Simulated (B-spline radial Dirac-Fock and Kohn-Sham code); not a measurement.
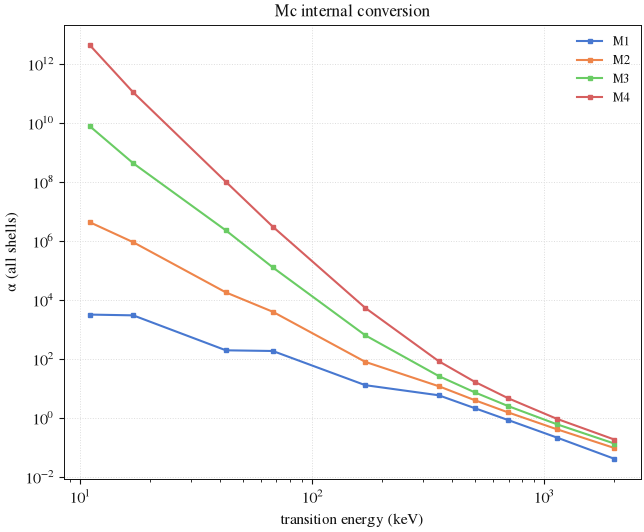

Fig. 1. Total internal conversion coefficients against transition energy, at the marked points and joined by straight lines (also across edges). The total sums all shells and leaves out internal pair formation. Species: moscovium (Z = 115). Method: a Dirac–Hartree–Slater potential of the neutral atom, no hole, surface-current nucleus (computed with a radial B-spline solver).

M1 goes from 3160 at 11.0 keV to 0.0408 at 2000 keV; M2 goes from 4.24 × 10⁶ at 11.0 keV to 0.0947 at 2000 keV; M3 goes from 7.61 × 10⁹ at 11.0 keV to 0.134 at 2000 keV; M4 goes from 4.26 × 10¹² at 11.0 keV to 0.183 at 2000 keV.
